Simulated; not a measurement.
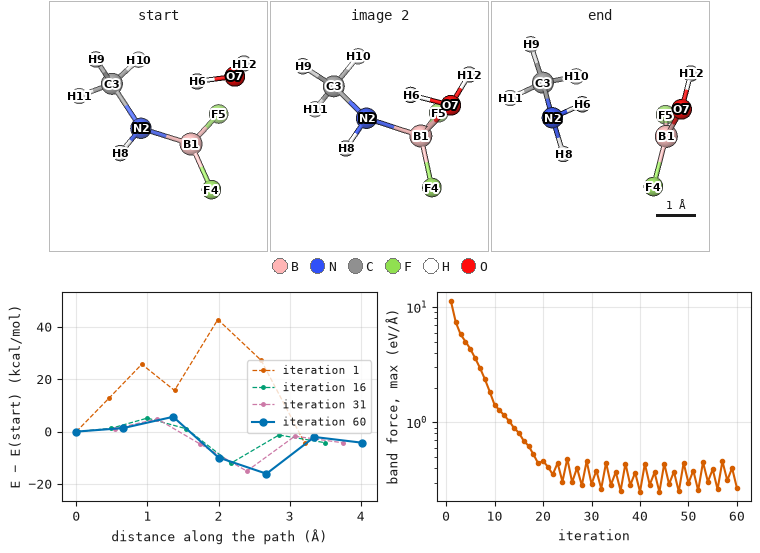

NEB run on CH6BF2NO, made up of CH$_{4}$BF$_{2}$N and H₂O. Images are numbered from 0 (start) to 6 (end). The plot follows the band through its iterations. A ball-and-stick model, seen at a tilt.

Method: RKS PBE-D4/6-31G*. Settings: 5 movable images; climbing image; force threshold 0.05 eV/Å; iteration limit 60; optimiser L-BFGS; largest step 0.02 Å; starting path through a guess of the saddle point.

### Judge this run.

The result isn't final. The band hadn't converged when the run stopped after 60 iterations. The largest component of the band force went from 11 to 0.27 eV/Å. The barrier read from it is provisional, though the highest image hardly moved in the last two iterations. The step length is far from the usual. The first iteration put the highest image at 42.8 kcal/mol. Relative to the start the highest point is image 2 at +5.7 kcal/mol and the end lies at −4.3 kcal/mol, but the profile dips to −16.1 kcal/mol at image 4 on the way, so there may be more than one step; on an unconverged band the side maxima are provisional.

Limits of the set-up: the start holds two separate molecules, 2.4 Å apart at their closest, whose relative position is a soft coordinate.

The run took 8.8 min on 2 threads of Intel(R) Xeon(R) Platinum 8259CL CPU @ 2.50GHz (Skylake/Cascade Lake) (shared host), peak memory 0.16 GiB.
